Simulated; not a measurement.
# H9N3OSi2: molecular dynamics, part 2 of 2

The plan is to follow the molecule's vibrations and see whether its bonds hold. The start is relaxed first. Runs: 150 steps of 0.5 fs under a Nosé-Hoover thermostat at 300 K; 150 steps of 0.25 fs under a Langevin thermostat at 500 K. SMILES of the start: N[Si](N)(N)O[SiH3].

RKS PBE0/6-31G. The steps go on from the part before.

**7. Snapshots as a file**

Extended XYZ, with forces in eV/Å:

```xyz
15
time_fs=10.5 T=127 dE=0.2937
Si   -0.128   -0.106   -0.230   -0.446   -0.603    0.205
O    -0.527   -0.518    1.357   -0.288   -0.168    0.479
Si   -1.236   -0.433    2.890    0.758    0.546    0.304
H    -2.588   -0.970    3.147   -0.512   -0.405   -0.459
H    -0.333   -1.093    3.865    0.265   -0.381    0.132
H    -1.308    0.971    3.397   -0.031    0.367   -0.165
N     1.586    0.133   -0.191    0.254    0.020    0.504
H     2.140   -0.083    0.629   -0.154   -0.001   -0.346
H     2.083    0.492   -0.982    0.253    0.077   -0.129
N    -0.824    1.290   -0.913    0.859    1.825    0.317
H    -1.758    1.334   -1.258   -0.379   -0.014   -0.232
H    -0.375    2.183   -0.698   -0.518   -0.322   -0.405
N    -0.922   -1.355   -1.125    0.387    0.370    0.906
H    -1.124   -2.183   -0.637   -0.433   -1.256    0.557
H    -0.845   -1.462   -2.092   -0.015   -0.055   -1.669
15
time_fs=21.5 T=183 dE=0.2022
Si   -0.117   -0.119   -0.226   -0.573    0.412    0.371
O    -0.583   -0.533    1.354    0.362   -0.013   -0.451
Si   -1.221   -0.419    2.906   -0.057   -0.158    0.008
H    -2.645   -1.026    2.989    0.618    0.315    0.001
H    -0.267   -1.222    3.782   -0.346    0.248    0.071
H    -1.235    1.058    3.278   -0.119   -0.306    0.202
N     1.613    0.137   -0.188    0.280   -0.057    0.357
H     2.167   -0.035    0.642   -0.248   -0.137   -0.172
H     2.155    0.483   -0.963   -0.214    0.014   -0.040
N    -0.836    1.319   -0.899   -0.277    0.678   -0.135
H    -1.775    1.218   -1.264    0.155    0.002   -0.041
H    -0.562    2.295   -0.785    0.158   -0.720    0.048
N    -0.922   -1.368   -1.141    0.641    0.636    0.210
H    -1.233   -2.196   -0.710   -0.391   -0.933    0.696
H    -0.784   -1.464   -2.113    0.012    0.017   -1.125
15
time_fs=32.0 T=183 dE=0.2086
Si   -0.126   -0.119   -0.213   -0.306    0.497   -0.963
O    -0.615   -0.549    1.333    0.525    0.077    0.476
Si   -1.197   -0.404    2.917   -0.299   -0.339   -0.438
H    -2.585   -0.997    2.820    0.022    0.136    0.353
H    -0.369   -1.249    3.869   -0.070    0.256   -0.119
H    -1.263    1.042    3.359    0.062   -0.170    0.056
N     1.632    0.138   -0.171   -0.949    0.000   -0.221
H     2.162   -0.143    0.635    0.233   -0.055   -0.088
H     2.137    0.505   -0.970   -0.091   -0.149    0.451
N    -0.858    1.355   -0.892   -0.269   -1.440   -0.166
H    -1.754    1.168   -1.352    0.571    0.568    0.268
H    -0.547    2.305   -0.819    0.031    0.036    0.045
N    -0.895   -1.408   -1.173    0.338    0.444   -0.024
H    -1.343   -2.195   -0.716    0.251    0.246   -0.200
H    -0.860   -1.429   -2.190   -0.050   -0.107    0.571
15
time_fs=43.0 T=150 dE=0.2773
Si   -0.149   -0.105   -0.230   -0.208   -0.794   -0.163
O    -0.614   -0.560    1.334    0.340    0.124    0.154
Si   -1.183   -0.398    2.911   -0.111    0.158    0.062
H    -2.568   -0.876    2.957   -0.705   -0.326   -0.041
H    -0.431   -1.152    3.939    0.474   -0.449    0.028
H    -1.234    0.971    3.496    0.145    0.513   -0.240
N     1.589    0.130   -0.141    0.116    0.310   -0.470
H     2.196   -0.325    0.517   -0.265   -0.177    0.342
H     2.126    0.525   -0.904   -0.343    0.048    0.046
N    -0.863    1.328   -0.880   -0.143    0.689   -0.634
H    -1.704    1.397   -1.448    0.316   -0.531    0.414
H    -0.427    2.221   -0.775    0.272    0.405    0.223
N    -0.835   -1.411   -1.186   -1.143   -1.205   -0.608
H    -1.345   -2.184   -0.702    0.909    1.089   -0.697
H    -0.952   -1.427   -2.223    0.346    0.146    1.584
15
time_fs=53.5 T=207 dE=0.1959
Si   -0.180   -0.115   -0.253    0.090    0.091    1.373
O    -0.592   -0.565    1.347   -0.183   -0.103   -0.534
Si   -1.185   -0.393    2.917    0.163    0.133    0.140
H    -2.641   -0.844    3.086    0.407    0.093   -0.132
H    -0.286   -1.235    3.802   -0.241    0.106    0.013
H    -1.077    1.067    3.342   -0.101   -0.256    0.022
N     1.534    0.129   -0.123   -0.331   -0.195    0.144
H     2.022   -0.515    0.482    0.376    0.360   -0.136
H     2.037    0.625   -0.830    0.490    0.011   -0.028
N    -0.834    1.347   -0.886    0.850    0.159    0.271
H    -1.682    1.375   -1.404   -0.411    0.348   -0.200
H    -0.349    2.200   -0.647   -0.475    0.188   -0.293
N    -0.791   -1.410   -1.183   -1.164   -1.459   -0.801
H    -1.181   -2.240   -0.709    0.462    0.835   -0.774
H    -0.881   -1.359   -2.204    0.067   -0.310    0.934
15
time_fs=64.5 T=152 dE=0.3075
Si   -0.210   -0.126   -0.235    0.247    0.513   -0.323
O    -0.583   -0.577    1.334   -0.869   -0.298    0.574
Si   -1.174   -0.382    2.922    0.460   -0.254   -0.440
H    -2.640   -0.814    3.120    0.515    0.214   -0.140
H    -0.267   -1.302    3.737   -0.367    0.375    0.088
H    -0.985    1.094    3.235   -0.172   -0.280    0.289
N     1.488    0.127   -0.111    1.488   -0.372    0.452
H     2.064   -0.472    0.470   -0.425    0.042    0.126
H     2.085    0.690   -0.679   -0.244    0.444   -0.533
N    -0.786    1.394   -0.902   -0.364    0.434    0.285
H    -1.698    1.464   -1.304   -0.550   -0.381   -0.435
H    -0.502    2.337   -0.639    0.559   -0.715    0.136
N    -0.792   -1.450   -1.208   -0.069    0.800    0.371
H    -0.957   -2.354   -0.848   -0.254   -0.756    0.683
H    -0.760   -1.441   -2.193    0.046    0.234   -1.133
15
time_fs=75.0 T=122 dE=0.3787
Si   -0.228   -0.119   -0.223    0.518   -0.649   -1.113
O    -0.624   -0.607    1.343   -0.041   -0.052   -0.507
Si   -1.142   -0.374    2.909   -0.100    0.175    0.779
H    -2.560   -0.716    3.050   -0.751   -0.237   -0.048
H    -0.407   -1.205    3.899    0.332   -0.296    0.006
H    -1.024    1.027    3.410    0.163    0.372   -0.137
N     1.517    0.126   -0.094   -1.117    0.409   -0.248
H     2.058   -0.377    0.585    0.339    0.195   -0.139
H     1.923    0.825   -0.696    0.529   -0.330    0.243
N    -0.788    1.421   -0.912    0.118   -1.524    0.645
H    -1.697    1.457   -1.354    0.301    0.522    0.069
H    -0.321    2.250   -0.574   -0.459    0.238   -0.342
N    -0.810   -1.488   -1.250    0.285    3.050    1.783
H    -0.835   -2.365   -0.836   -0.270   -1.840    0.749
H    -0.659   -1.460   -2.212    0.153   -0.033   -1.739
```

Reading of run 1. Against a set 300 K the second half averages 174 K with a spread of 26 K; 17 meV/atom has gone into potential energy, and a thermostat that acts over some 100 fs has not made it up in 75 fs. The conserved energy strays from its start by at most 0.21 meV/atom, 1.1 % of the mean kinetic energy, which is good for a step of 0.5 fs. The bonding pattern survives the run.

**8. Run 2**

150 steps of 0.25 fs under a Langevin thermostat at 500 K, from the relaxed start.

File input.yaml:

```yaml
crystal:
  periodic: [false, false, false]
  atoms:
    - { symbol: Si, position_ang: [-0.153391, -0.107798, -0.224839] }
    - { symbol: O, position_ang: [-0.487247, -0.513441, 1.382789] }
    - { symbol: Si, position_ang: [-1.233038, -0.433877, 2.893892] }
    - { symbol: H, position_ang: [-2.587514, -1.094788, 2.860347] }
    - { symbol: H, position_ang: [-0.375733, -1.150545, 3.90067] }
    - { symbol: H, position_ang: [-1.412809, 0.994748, 3.340951] }
    - { symbol: "N", position_ang: [1.574284, 0.139579, -0.189384] }
    - { symbol: H, position_ang: [2.130759, -0.215743, 0.569741] }
    - { symbol: H, position_ang: [2.093271, 0.512095, -0.966211] }
    - { symbol: "N", position_ang: [-0.805492, 1.346554, -0.925733] }
    - { symbol: H, position_ang: [-1.726852, 1.379828, -1.329877] }
    - { symbol: H, position_ang: [-0.348727, 2.237966, -0.825328] }
    - { symbol: "N", position_ang: [-0.910573, -1.405246, -1.116366] }
    - { symbol: H, position_ang: [-1.121839, -2.285408, -0.676992] }
    - { symbol: H, position_ang: [-1.032299, -1.384624, -2.11476] }
basis:
  gaussian: { orbitals: "6-31G" }
hamiltonian:
  xc: pbe0
md:
  timestep: 0.25
  n_steps: 150
  ensemble: nvt_langevin
  temperature: 500.0
  initial_velocities: maxwell_boltzmann
  seed: 601877
  friction: 0.05
```

Launch:

```console
dft run input.yaml --threads 1 --pin off --max-ram 2048MiB --backend cpu --events-out ev --progress --plain --runs-dir out
```

Output, shortened:

```text
Warning: RAYON_NUM_THREADS=1 ignored (pool sized by the plan → 1); use --threads N
[...]
Functional definition: PBE0
[...]
1114 factors; integrals over basis functions are off by at most 1.7e-4 eV
[...]
mean field -22403.96760789 eV, -823.3306236354 hartree, gradient 2.3e-5 eV, S^2 0.000000; 0 other end points of the search recorded, 0 dependent functions left out
[...]
reference -22403.96764082 eV, -823.3306248456 hartree; 33, 33 occupied and 47, 47 virtual orbitals, 1114 factors
md step     0: t =     0.00 fs  T =   466.7 K  F+E_penalty+E_count = -22403.96760789 eV  E_kin = 0.904820 eV  (26 SCF iters)
[...]
md step    18: t =     4.50 fs  T =   354.7 K  F+E_penalty+E_count = -22403.72406794 eV  E_kin = 0.687714 eV  (32 SCF iters)
[...]
md step    36: t =     9.00 fs  T =   240.8 K  F+E_penalty+E_count = -22403.70595485 eV  E_kin = 0.466980 eV  (25 SCF iters)
[...]
md step    54: t =    13.50 fs  T =   303.2 K  F+E_penalty+E_count = -22403.64719451 eV  E_kin = 0.587963 eV  (24 SCF iters)
[...]
md step    72: t =    18.00 fs  T =   213.6 K  F+E_penalty+E_count = -22403.50452417 eV  E_kin = 0.414140 eV  (24 SCF iters)
md step    73: t =    18.25 fs  T =   219.0 K  F+E_penalty+E_count = -22403.49570524 eV  E_kin = 0.424685 eV  (25 SCF iters)
```

**9. The log goes on: dynamics from the start**

Output, continued, shortened:

```text
md step    74: t =    18.50 fs  T =   223.8 K  F+E_penalty+E_count = -22403.48740582 eV  E_kin = 0.433999 eV  (25 SCF iters)
[...]
md step    93: t =    23.25 fs  T =   336.8 K  F+E_penalty+E_count = -22403.56958601 eV  E_kin = 0.652998 eV  (25 SCF iters)
[...]
md step   112: t =    28.00 fs  T =   385.5 K  F+E_penalty+E_count = -22403.46440503 eV  E_kin = 0.747378 eV  (25 SCF iters)
[...]
md step   131: t =    32.75 fs  T =   288.5 K  F+E_penalty+E_count = -22403.37156244 eV  E_kin = 0.559448 eV  (24 SCF iters)
[...]
md step   149: t =    37.25 fs  T =   282.0 K  F+E_penalty+E_count = -22403.26031118 eV  E_kin = 0.546754 eV  (24 SCF iters)
[...]
md step   150: t =    37.50 fs  T =   307.5 K  F+E_penalty+E_count = -22403.27448502 eV  E_kin = 0.596237 eV  (28 SCF iters)
Total energy: -22403.27451776 eV, -823.3051530427 hartree
[...]
Atom 5 at    -1.228440     1.165333     3.040358 Å, force    -0.209909     0.624999     0.091532 eV/Å
Atom 6 at     1.671495     0.085904    -0.237232 Å, force     0.815582     0.591526    -0.770946 eV/Å
Atom 7 at     2.458879     0.055456     0.410222 Å, force    -1.032571    -0.411666     0.001514 eV/Å
Atom 8 at     1.968167     0.473133    -1.136809 Å, force     0.014579    -0.264303     0.386018 eV/Å
Atom 9 at    -0.659550     1.276855    -1.008075 Å, force     3.329991    -0.718871     1.076075 eV/Å
Atom 10 at    -1.604049     1.473311    -1.056713 Å, force    -2.163706     0.596784    -0.416806 eV/Å
Atom 11 at    -0.005050     2.071991    -0.991580 Å, force    -0.899623    -0.507825    -0.041340 eV/Å
Atom 12 at    -0.869171    -1.473962    -1.206033 Å, force     0.692930     2.197198    -0.667298 eV/Å
Atom 13 at    -1.050398    -2.421441    -0.982175 Å, force    -0.009327    -0.691631     0.401304 eV/Å
Atom 14 at    -1.045806    -1.212706    -2.193314 Å, force     0.161359    -0.350537     1.164271 eV/Å
Dipole moment:     0.080100     0.181755    -0.079659 e Å
```

Wall time 16 min (1 thread of Arm Neoverse V1, shared host); peak memory 0.2 GiB.

**10. Frames and traces**

One step in 11; energies are changes from step 0:

| time (fs) | T (K) | potential energy change (meV/atom) |
| --- | --- | --- |
| 0.0 | 467 | 0.0 |
| 2.8 | 296 | 19.6 |
| 5.5 | 281 | 20.7 |
| 8.2 | 234 | 18.6 |
| 11.0 | 201 | 26.7 |
| 13.8 | 321 | 21.7 |
| 16.5 | 315 | 26.7 |
| 19.2 | 223 | 33.1 |
| 22.0 | 283 | 29.1 |
| 24.8 | 408 | 26.7 |
| 27.5 | 385 | 33.2 |
| 30.2 | 371 | 40.6 |
| 33.0 | 310 | 39.9 |
| 35.8 | 375 | 45.3 |
| 37.5 | 308 | 46.2 |

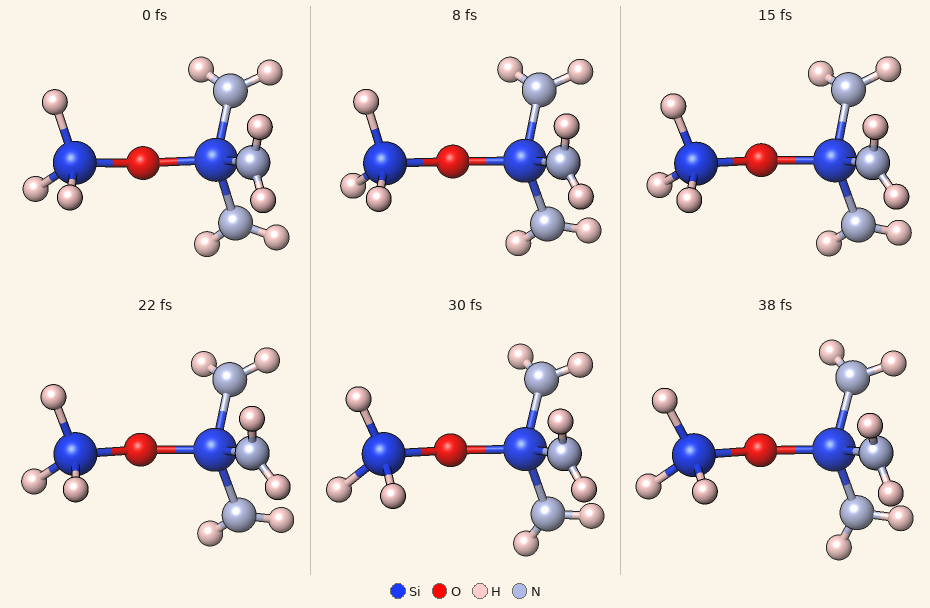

The system at six times, viewed from a chosen angle. Sticks join atoms within a bonding distance in each frame.

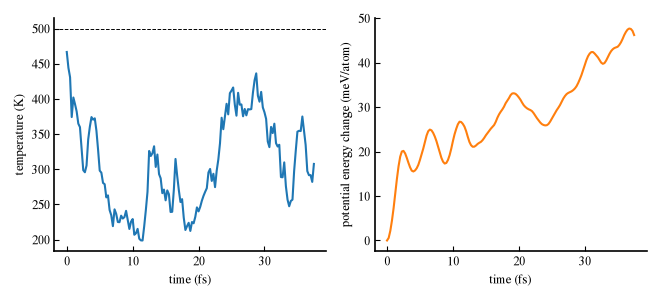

Traces against time; each panel has its own scale. The dashed line is the set temperature.

**11. Frames from the trajectory**

Positions (Å) and forces (eV/Å):

```xyz
15
time_fs=5.2 T=295 dE=0.2908
Si   -0.131   -0.109   -0.202   -0.575   -0.126   -0.996
O    -0.488   -0.541    1.378   -0.064    0.407    0.368
Si   -1.247   -0.390    2.893    0.456   -2.462   -0.353
H    -2.651   -1.039    2.826    0.577    0.254    0.130
H    -0.280   -1.262    3.772   -0.841    0.726   -0.176
H    -1.415    0.970    3.346    0.023    1.135    0.408
N     1.597    0.172   -0.211   -0.131   -0.203   -0.529
H     2.122   -0.254    0.526    0.476   -0.030    0.237
H     2.107    0.357   -1.073   -0.211   -0.006    0.540
N    -0.791    1.326   -0.940   -0.703   -1.167    0.063
H    -1.730    1.325   -1.304    0.080    0.075   -0.008
H    -0.315    2.185   -0.963    0.571    1.087    0.040
N    -0.932   -1.406   -1.107    0.025   -1.608    0.202
H    -1.080   -2.356   -0.673    0.247    1.785   -0.694
H    -1.016   -1.417   -2.128    0.070    0.134    0.766
15
time_fs=10.8 T=215 dE=0.3920
Si   -0.116   -0.115   -0.203   -0.774   -0.015   -1.205
O    -0.501   -0.555    1.371    0.131    0.614   -0.046
Si   -1.247   -0.358    2.880   -0.174    0.519   -0.240
H    -2.613   -0.976    2.852   -0.131    0.036    0.039
H    -0.334   -1.197    3.655    0.236   -0.200    0.968
H    -1.402    1.108    3.411    0.241   -0.828   -0.372
N     1.617    0.183   -0.238   -0.291   -0.317   -0.727
H     2.151   -0.254    0.475    0.641   -0.200    0.651
H     2.128    0.304   -1.110   -0.326    0.119    0.418
N    -0.776    1.328   -0.939    1.025    1.306   -0.387
H    -1.720    1.346   -1.272   -0.357   -0.002   -0.121
H    -0.240    2.206   -1.145   -0.779   -1.570    0.657
N    -0.931   -1.431   -1.099    0.973    2.109    0.281
H    -1.019   -2.313   -0.700   -0.300   -1.717    0.941
H    -0.987   -1.430   -2.088   -0.115    0.146   -0.856
15
time_fs=16.0 T=239 dE=0.3834
Si   -0.110   -0.124   -0.216   -0.008    0.123   -0.534
O    -0.515   -0.573    1.386    0.787    0.624   -1.485
Si   -1.248   -0.320    2.861    0.427   -0.951    1.192
H    -2.607   -0.890    2.922   -0.586   -0.209   -0.164
H    -0.400   -1.167    3.812   -0.248    0.420   -0.018
H    -1.379    1.073    3.349    0.195    0.490   -0.045
N     1.658    0.186   -0.254   -0.890   -1.538    2.528
H     2.199   -0.269    0.510   -0.522    0.725   -0.905
H     2.176    0.298   -1.082    0.539    0.269   -1.159
N    -0.759    1.325   -0.935   -0.361   -0.639    0.097
H    -1.719    1.379   -1.228   -0.068    0.037   -0.046
H    -0.188    2.099   -1.181    0.347    0.580    0.118
N    -0.912   -1.429   -1.102    0.348   -1.101   -0.788
H    -0.884   -2.367   -0.676   -0.248    0.776   -0.293
H    -1.063   -1.478   -2.134    0.285    0.395    1.503
15
time_fs=21.5 T=295 dE=0.4425
Si   -0.118   -0.121   -0.225    0.856   -1.602    0.089
O    -0.515   -0.588    1.389    0.729    0.502   -1.360
Si   -1.248   -0.314    2.870   -0.140   -0.298    0.970
H    -2.685   -0.770    2.922    0.099   -0.313   -0.108
H    -0.399   -1.043    3.924   -0.391    0.269   -0.307
H    -1.398    1.126    3.235    0.296    0.342    0.002
N     1.673    0.184   -0.272   -1.671   -0.439   -0.458
H     2.171   -0.240    0.479    0.750   -0.107    0.348
H     2.163    0.269   -1.163   -0.221   -0.060    0.634
N    -0.727    1.290   -0.932   -1.568    1.986   -1.201
H    -1.740    1.390   -1.169    1.651    0.030    0.233
H    -0.105    2.067   -1.206   -0.861   -0.714    0.541
N    -0.880   -1.454   -1.130    0.919    0.112    2.008
H    -0.837   -2.378   -0.731   -0.196   -0.047    0.162
H    -1.060   -1.467   -2.091   -0.252    0.340   -1.551
15
time_fs=26.8 T=375 dE=0.4789
Si   -0.124   -0.135   -0.231    1.490   -2.285    0.903
O    -0.497   -0.592    1.388    0.020    0.234   -0.342
Si   -1.245   -0.333    2.899    0.306    2.265   -0.202
H    -2.665   -0.785    3.005   -0.082   -0.311   -0.128
H    -0.403   -0.847    4.008    0.135   -0.409    0.134
H    -1.290    1.259    3.158   -0.042   -1.303   -0.210
N     1.656    0.161   -0.267   -0.536   -0.693    0.893
H     2.326   -0.120    0.461   -0.841    0.185   -0.568
H     2.077    0.316   -1.162    0.239    0.130   -0.286
N    -0.698    1.276   -0.951    0.132    1.262   -0.529
H    -1.649    1.395   -1.154   -1.451    0.148   -0.429
H    -0.150    2.093   -1.162    0.217   -0.137    0.353
N    -0.866   -1.477   -1.161    0.420    2.305   -1.157
H    -0.885   -2.414   -0.841   -0.122   -0.762    0.149
H    -1.020   -1.291   -2.175    0.114   -0.630    1.419
15
time_fs=32.2 T=335 dE=0.6087
Si   -0.100   -0.172   -0.223    0.990   -1.363    0.622
O    -0.492   -0.596    1.397   -0.228   -0.037    0.070
Si   -1.242   -0.329    2.922    1.443    1.633    0.169
H    -2.635   -0.801    3.072   -0.338   -0.332   -0.179
H    -0.416   -0.724    4.175   -0.270   -0.354   -0.810
H    -1.187    1.211    3.081   -0.385   -0.499   -0.033
N     1.680    0.118   -0.252   -1.862    0.020   -1.056
H     2.403    0.007    0.423    0.067   -0.257    0.359
H     1.949    0.398   -1.188    0.606   -0.011    0.295
N    -0.662    1.289   -0.988   -1.477   -0.345    0.201
H    -1.684    1.411   -1.087    1.191    0.250   -0.252
H    -0.070    2.099   -1.073   -0.230    0.085    0.118
N    -0.852   -1.480   -1.194    0.288   -0.601    1.445
H    -1.019   -2.480   -0.963    0.430    1.538    0.158
H    -1.028   -1.280   -2.145   -0.224    0.272   -1.108
15
time_fs=37.5 T=308 dE=0.6931
Si   -0.055   -0.206   -0.199   -1.175   -0.661   -0.719
O    -0.481   -0.586    1.404   -0.147   -0.248    0.469
Si   -1.221   -0.308    2.929   -0.390    0.810   -1.083
H    -2.641   -0.775    3.154    0.109   -0.208   -0.465
H    -0.519   -0.713    4.128    0.903   -0.758    0.573
H    -1.228    1.165    3.040   -0.210    0.625    0.091
N     1.671    0.086   -0.237    0.816    0.592   -0.771
H     2.459    0.056    0.410   -1.033   -0.412    0.002
H     1.968    0.473   -1.137    0.015   -0.264    0.386
N    -0.660    1.277   -1.008    3.330   -0.719    1.076
H    -1.604    1.473   -1.057   -2.164    0.597   -0.417
H    -0.005    2.072   -0.992   -0.900   -0.508   -0.041
N    -0.869   -1.474   -1.206    0.693    2.197   -0.667
H    -1.050   -2.421   -0.982   -0.009   -0.692    0.401
H    -1.046   -1.213   -2.193    0.161   -0.350    1.164
```

Reading of run 2. Against a set 500 K the second half averages 332 K with a spread of 58 K; 36 meV/atom has gone into potential energy, and a thermostat that acts over some 20 fs has not made it up in 38 fs. The bonding pattern survives the run.

**12. Summary of results**

This closing draws on all 2 parts.

| quantity | value |
| --- | --- |
| relaxation of the start | 14 moves, 1.128 eV lower |
| run 1: length | 150 steps of 0.5 fs |
| run 1: temperature, first and last step | 300 and 122 K |
| run 1: temperature, second half | mean 174 K, from 114 to 221 K |
| run 1: potential energy, second half | +17 meV/atom from this run's first step |
| run 1: largest change of the conserved energy | 0.21 meV/atom |
| run 1: bonds formed or broken | 0 |
| run 2: length | 150 steps of 0.25 fs |
| run 2: temperature, first and last step | 467 and 308 K |
| run 2: temperature, second half | mean 332 K, from 212 to 436 K |
| run 2: potential energy, second half | +36 meV/atom from this run's first step |
| run 2: bonds formed or broken | 0 |

Mean temperatures of the second halves: 174 K, 332 K. No bond formed or broke in any run. A run of 38 fs with 15 atoms shows the motion but fixes no equilibrium value. The nuclei move classically, without zero-point motion, which matters most for hydrogen. In so small a basis the energies are only a sketch.
